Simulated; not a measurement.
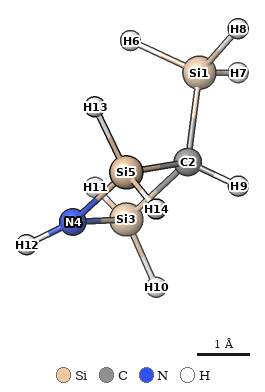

This is the input geometry for a relaxation of CH9NSi3. The picture is a ball-and-stick view, seen from a free direction.

The start comes from PBE-D4/def2-SVP.

These are results of RKS PBE0-D4/def2-TZVP, not measurements.

The input:
```yaml
crystal:
  periodic: [false, false, false]
  atoms:
    - {symbol: Si, position_ang: [0.565316, 1.761386, -0.847910]}
    - {symbol: C, position_ang: [-0.596625, 0.415886, -0.226412]}
    - {symbol: Si, position_ang: [-0.291484, -0.212218, 1.552837]}
    - {symbol: N, position_ang: [0.105143, -1.795511, 0.891633]}
    - {symbol: Si, position_ang: [-0.205917, -1.368740, -0.788375]}
    - {symbol: H, position_ang: [1.992079, 1.351700, -0.593840]}
    - {symbol: H, position_ang: [0.316053, 3.069969, -0.142787]}
    - {symbol: H, position_ang: [0.395753, 1.991800, -2.327733]}
    - {symbol: H, position_ang: [-1.650749, 0.711237, -0.410895]}
    - {symbol: H, position_ang: [-1.505208, -0.168132, 2.448615]}
    - {symbol: H, position_ang: [0.836420, 0.470220, 2.287935]}
    - {symbol: H, position_ang: [0.406945, -2.664812, 1.332354]}
    - {symbol: H, position_ang: [0.982480, -1.504264, -1.708990]}
    - {symbol: H, position_ang: [-1.363105, -2.087821, -1.437532]}
basis:
  gaussian: {orbitals: def2-TZVP}
hamiltonian: {xc: pbe0, dispersion: d4}
relax: {f_tol: 0.005, max_steps: 150}
```

Command:
```bash
dft run in.yaml --threads 4 --pin off --events-out ev --progress --plain --max-ram 10444MiB
```

Predict the outcome.

Over 6 accepted moves (7 points after the start) the energy falls by 7.47 kJ/mol. Largest force component: 0.61 eV/Å at the start, 0.0014 eV/Å at the end. The line search rejected the trial step at point 6 of the run, counted from 0. The atom that moves furthest after the best rigid fit is H12 (0.067 Å). Largest moves by element: H 0.067 Å, N 0.038 Å, Si 0.032 Å, C 0.008 Å. Among the contacts that change: N4–Si5 1.761 → 1.730 Å, C2–Si3 1.911 → 1.886 Å, Si1–C2 1.883 → 1.859 Å, C2–H9 1.110 → 1.092 Å.

Step by step:

```csv
step,"E − E(0), kJ/mol","largest force component, eV/Å",note
0,0.00,0.6136,
1,-6.29,0.4256,
2,-7.45,0.0209,
3,-7.45,0.0067,
4,-7.46,0.0165,
5,-7.46,0.0116,
6,-7.43,0.0727,rejected
7,-7.47,0.0014,
```

The structure at the end:

```xyz
14

Si    0.5597    1.7330   -0.8343
C    -0.6045    0.4171   -0.2270
Si   -0.2938   -0.2112    1.5240
N     0.1148   -1.7623    0.8755
Si   -0.2098   -1.3450   -0.7718
H     1.9626    1.3094   -0.5739
H     0.3269    3.0290   -0.1392
H     0.4058    1.9633   -2.2973
H    -1.6402    0.7122   -0.4107
H    -1.4909   -0.1865    2.4102
H     0.8136    0.4682    2.2543
H     0.4366   -2.6102    1.3061
H     0.9578   -1.4788   -1.6883
H    -1.3516   -2.0676   -1.3989
```

The end point in the same view:

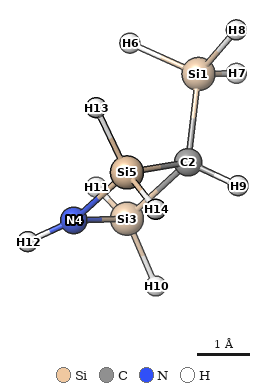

Timing: the PBE0-D4/def2-TZVP relaxation behind this (14 atoms in its input) took 46 s of wall time on 4 threads of Arm Neoverse V1. The host was shared, and the program was a development build.
